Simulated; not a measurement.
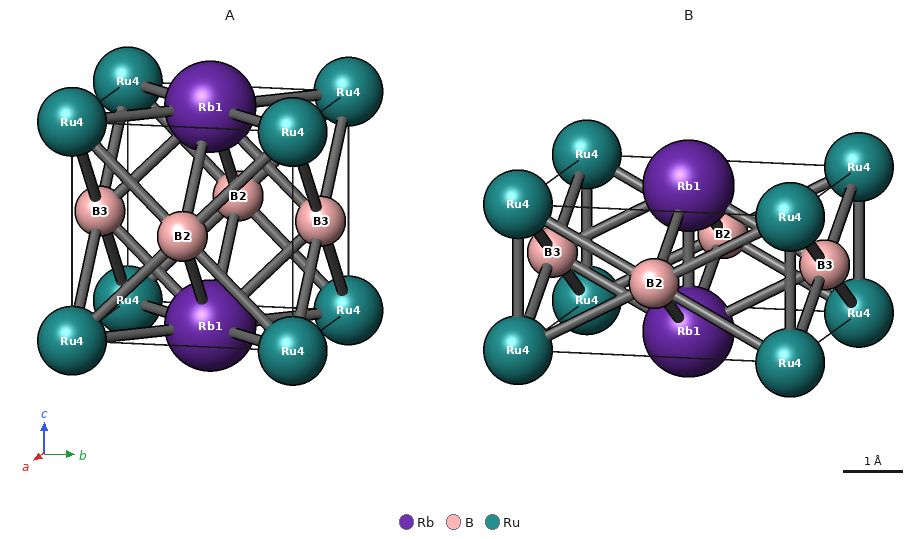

Two geometries of a crystal of RbB2Ru (a generated structure, set up in P4/mmm) (coarse preliminary run), drawn at one scale. One is the start of a relaxation, the other its converged end. The picture is a ball-and-stick view of the cell of the calculation, seen slightly off an axis.

These are results of DFT PBE, scalar-relativistic, plane waves, PAW, not measurements. Settings: plane-wave cutoff 420 eV; k-point mesh 4 × 4 × 4; occupations gaussian; smearing width 0.1 eV; no spin polarisation; cell and atoms relaxed; force threshold 0.04 eV/Å; at most 70 steps.

> Which geometry has the lower energy?

Structure B is the relaxed one. Over 12 accepted moves (15 points after the start) the energy falls by 514 meV per atom. All forces vanish by symmetry, so only the cell relaxes. Pressure: 4.99 GPa at the start and −0.01 GPa at the end. The line search rejected the trial step at point 11 of the run. At 2 points the geometry stayed and the basis and grid were re-selected for the new cell (energy shift of 9.9 meV per atom at most each time). No atom moves by more than 0.005 Å relative to the cell. The volume changes by +1.4 %, with a = b 3.898 → 4.808 Å (+23.3 %), c 3.813 → 2.541 Å (−33.4 %). Near-neighbour distances that change, for instance: Rb1–Rb1 3.813 → 2.541 Å, Ru4–Ru4 3.813 → 2.541 Å, Rb1–Ru4 2.756 → 3.400 Å, B2–Ru4 2.727 → 2.719 Å. The space group stays P4/mmm (No. 123).

Limits of the set-up: the k-point mesh is coarse for a cell with partly filled bands.

Run time: the PBE cell relaxation behind this (4 atoms in its input) took 21 s of wall time on one thread of Arm Neoverse V2, with a peak memory of 0.32 GiB. The command was `dft run input.yaml --threads 1 --pin off --max-ram 2560MiB --backend cpu --events-out ev --progress --plain --runs-dir out`. The host was shared, and the program was a development build.
